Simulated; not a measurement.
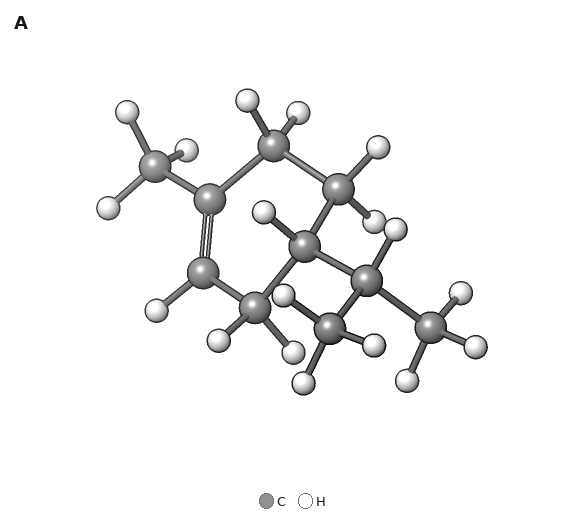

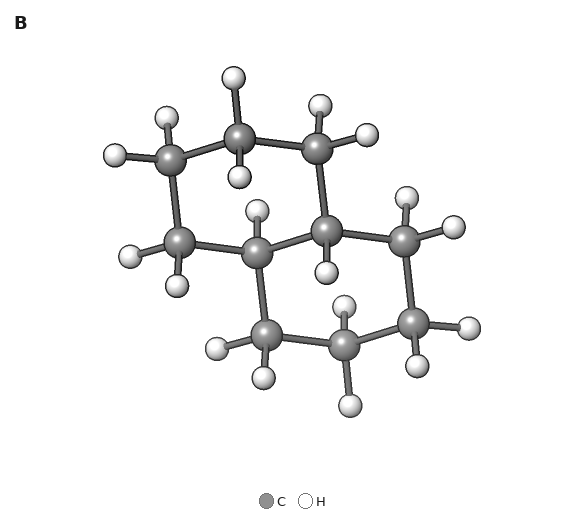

2 stationary structures of one formula. Geometries: PBE-D4/def2-SVP. Electronic energies: PBE-D4/def2-SVP, without zero-point energy. No frequency run is at hand to confirm each as a minimum. Each is one conformer, not always the lowest.

> Are they conformers, stereoisomers or constitutional isomers?

They are constitutional isomers of C10H18: A `CC1=CC[C@@H](C(C)C)CC1`, B `C1CC[C@H]2CCCC[C@@H]2C1`.

> Which structure is the most stable?

B is lowest; A lies 89.6 kJ/mol above it.

Run times: of two timed runs behind this, the shorter took 11 s of wall time and the longer 15 s, on one NVIDIA H100 GPU, with 4 threads of AMD EPYC 7R13. Shared hosts and GPUs; development build.
